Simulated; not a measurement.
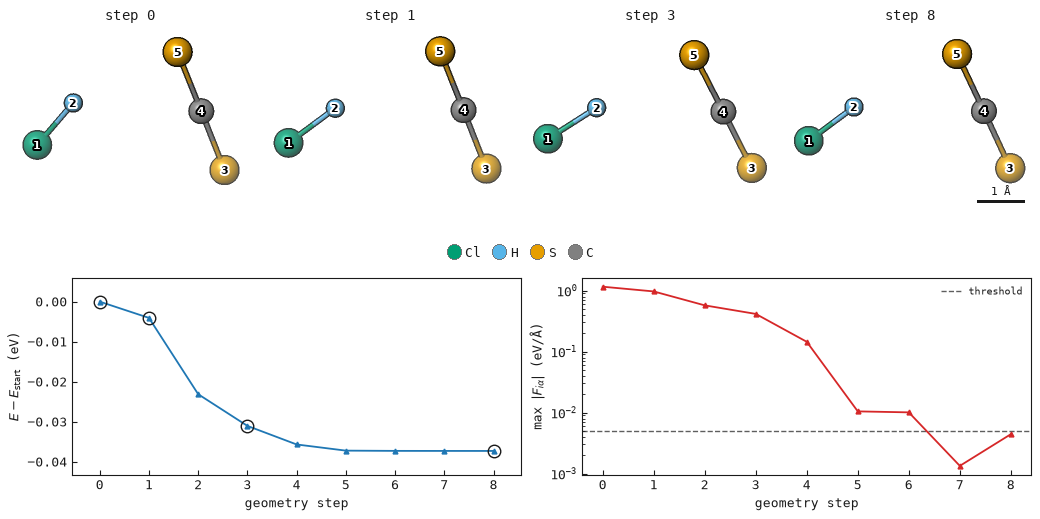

Frames of a relaxation of CHClS2, marked on the history of the run. The picture is a ball-and-stick view, seen at a tilt.

The calculation used RKS PBE0-D4/def2-TZVP. Settings: force threshold 0.005 eV/Å; at most 200 steps.

Describe the path.

Answer. The energy falls by 0.037 eV in 8 geometry steps. Largest force component: 1.2 eV/Å at the start, 0.0044 eV/Å at the end. Cl1 moves most after the best rigid fit: 0.21 Å. By element the largest moves are Cl 0.21 Å, S 0.13 Å, H 0.10 Å, C 0.06 Å. Near-neighbour distances that change, for instance: C4–S5 1.576 → 1.554 Å, S3–C4 1.565 → 1.543 Å, Cl1–H2 1.303 → 1.285 Å. The run took 16 s on 4 threads of Arm Neoverse V2, on a shared host. From step 0 to 1: Cl1 moves most (0.20 Å), energy −0.004 eV. From step 1 to 3: S5 moves most (0.16 Å), energy −0.027 eV. From step 3 to 8: S5 moves most (0.07 Å), energy −0.006 eV.

```csv
step,"E − E(0), eV","largest force component, eV/Å"
0,0.0000,1.1584
1,-0.0041,0.9693
2,-0.0231,0.5729
3,-0.0310,0.4149
4,-0.0357,0.1447
5,-0.0372,0.0105
6,-0.0373,0.0101
7,-0.0373,0.0013
8,-0.0373,0.0044
```

Limits of the set-up: the start holds two separate molecules, 2.6 Å apart at their closest, whose relative position is a soft coordinate.
